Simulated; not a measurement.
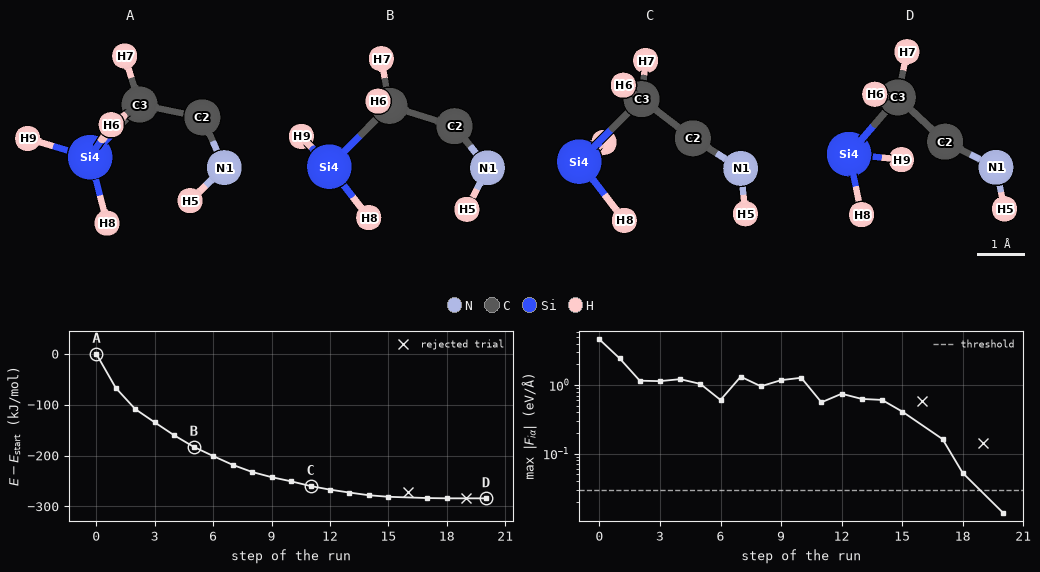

Frames of a relaxation of C2H5NSi, marked on the history of the run. A ball-and-stick model, seen at a tilt.



The calculation used RKS PBE-D4/def2-SVP. (force threshold 0.03 eV/Å; at most 250 steps)

> Describe the path.

The atom that moves furthest after the best rigid fit is H9 (2.15 Å). By element the largest moves are H 2.15 Å, C 0.96 Å, N 0.47 Å, Si 0.46 Å. Some distances before and after: Si4–H6 1.706 → 2.653 Å, C2–Si4 2.828 → 2.372 Å, C3–Si4 1.714 → 2.044 Å, C2–C3 1.456 → 1.392 Å. Among the angles between lasting bonds that change: C2–C3–Si4 126.1° → 85.1°, Si4–C3–H6 71.5° → 111.2°, N1–C2–C3 129.0° → 159.2°. Among other motions, groups turn about N1–C2 by about 175°. The energy falls by 284.1 kJ/mol in 18 accepted moves (20 points after the start). Largest force component: 4.6 eV/Å at the start, 0.014 eV/Å at the end. The line search rejected the trial steps at points 16, 19 of the run, counted from 0. From step 0 to 5: H6 moves most (0.82 Å), energy −182.8 kJ/mol. From step 5 to 11: H5 moves most (0.99 Å), energy −77.1 kJ/mol. From step 11 to 20: H9 moves most (0.80 Å), energy −24.2 kJ/mol.

```tsv
step	E − E(0), kJ/mol	largest force component, eV/Å	note
0	0.00	4.6144	
1	-66.93	2.4460	
2	-108.59	1.1553	
3	-134.69	1.1387	
4	-160.16	1.2162	
5	-182.75	1.0378	
6	-200.83	0.6055	
7	-218.17	1.3222	
8	-232.22	0.9581	
9	-242.43	1.1764	
10	-250.59	1.2745	
11	-259.88	0.5594	
12	-266.97	0.7457	
13	-272.72	0.6268	
14	-278.00	0.6067	
15	-281.03	0.4111	
16	-271.15	0.5864	rejected
17	-283.54	0.1630	
18	-284.05	0.0524	
19	-283.86	0.1432	rejected
20	-284.11	0.0138
```

Time and hardware: the run behind this (9 atoms in its input) took 35 s (wall time) on 2 threads of Arm Neoverse V2. Launch command: `dft run in.yaml --threads 2 --pin off --events-out ev --progress --plain --max-ram 4352MiB`. The host was shared, so the time is rough. The program was a development build.
